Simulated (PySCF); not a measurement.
## Electronic structure of C$_{3}$H$_{11}$ClOSi$_{2}$ in real space

Input

```
{"job": {"kind": "nmr", "xc": "PBE0", "basis": "pcSseg-1"}, "charge": 0, "multiplicity": 1}
C      2.611617     0.309065     0.172568
Si     1.638894    -0.203911    -1.371796
O      0.075031    -0.464751    -0.964088
Si    -1.372680    -0.088618    -0.359117
C     -2.057600    -1.604336     0.547810
C     -1.172665     1.342700     0.900503
Cl    -0.435702     2.753803     0.098501
H      3.672987     0.395174    -0.040287
H      2.494823    -0.414309     0.976113
H      2.274179     1.272883     0.545464
H      2.049576    -1.512736    -1.881849
H      1.652941     0.843322    -2.392448
H     -2.202621     0.372271    -1.471892
H     -2.146110    -2.444619    -0.132549
H     -1.412021    -1.912445     1.365618
H     -3.042630    -1.407453     0.958134
H     -2.121015     1.683778     1.308132
H     -0.515762     1.086499     1.729525
```

Command:

```sh
OMP_NUM_THREADS=1 python probes_run.py task.json out
```

Geometry: GFN2-xTB.

All numbers below come from PySCF 2.14.0, PBE0/pcSseg-1, SCF density, gas phase, non-relativistic.

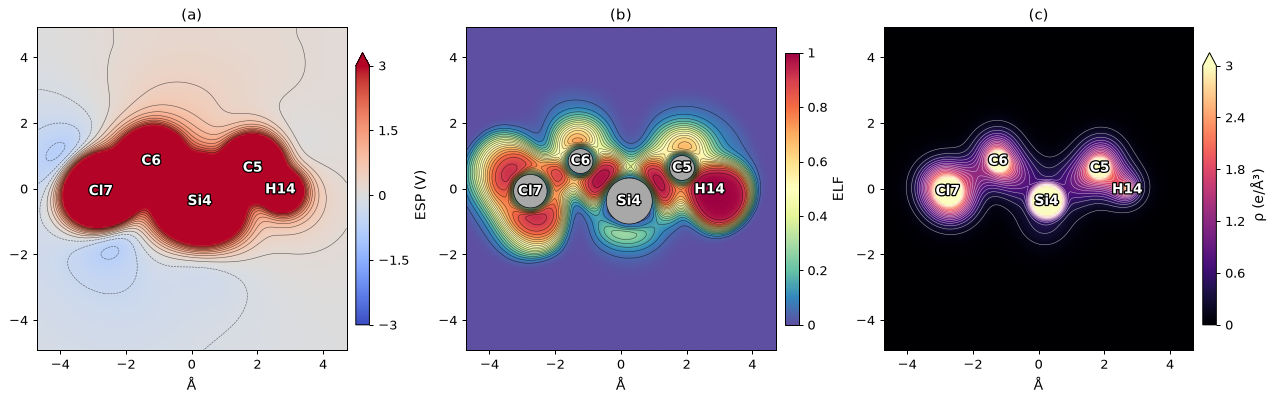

Figure 1. (a) electrostatic potential; (b) electron localisation function; (c) electron density on the plane of atoms C5, Si4 and C6. Grey discs cover the atomic cores in the ELF map.

**Read the bonding off the picture.**

- Atoms in the plane: Si, C, Cl and H.
- C–Cl (1.78 Å): ρ at the midpoint is about 1.3 e/Å³; the ELF peaks at about 0.90 between the atoms (localised, covalent bonding).
- C–Si (1.89 Å): the density is about 0.94 e/Å³ at the midpoint; the ELF peaks at about 0.95 between the atoms; localised, covalent bonding.
- C–H (1.08 Å): the density is about 1.9 e/Å³ at the midpoint; the ELF climbs to about 1 towards the hydrogen, as it does in any bond to H: a covalent bond by its length.
- The ELF also peaks beside Cl7, away from the bonds: lone-pair regions.
- In this plane, outside the dense part of the molecule, the potential is most negative (−0.8 V) near Cl7.

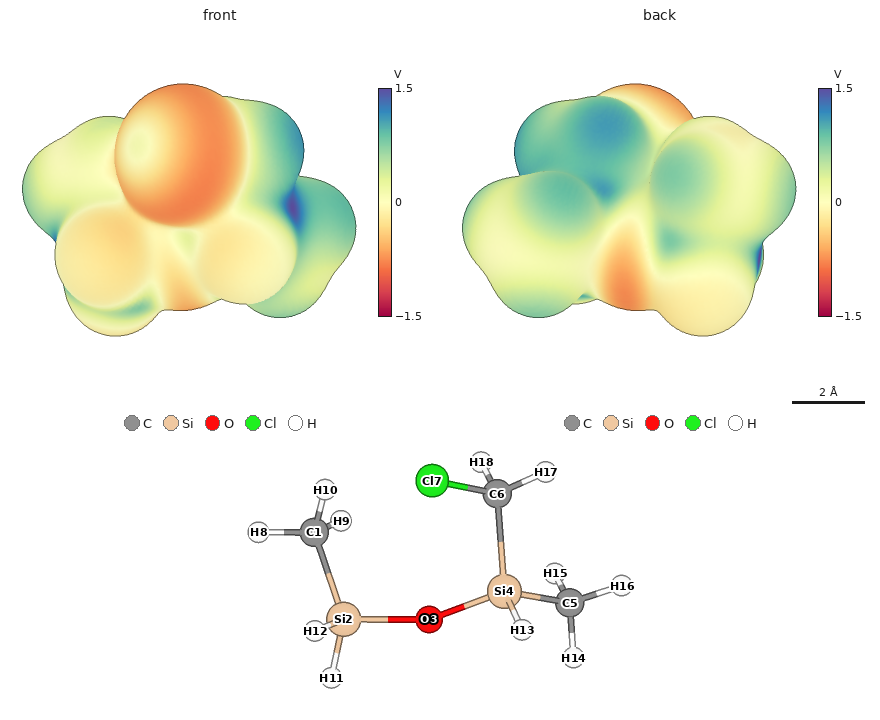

Figure 2. The molecular electrostatic potential painted on the density surface at 0.002 e/bohr³, seen from the front and from behind; the colour scale runs from red (negative) to blue (positive). The bare structure is drawn below in the same view.

**Describe the electrostatic potential map.**

The most negative region (about −0.8 V) lies over O3 and Cl7, the most positive (about +1.4 V) over Si2 and Si4.

Run time: the PBE0/pcSseg-1 NMR shielding run behind this (18 atoms in its input) took 1.8 min (wall time) on one thread of Intel Xeon at 2.5 GHz, with a peak memory of 1 GiB. The host was shared, so the time is rough.
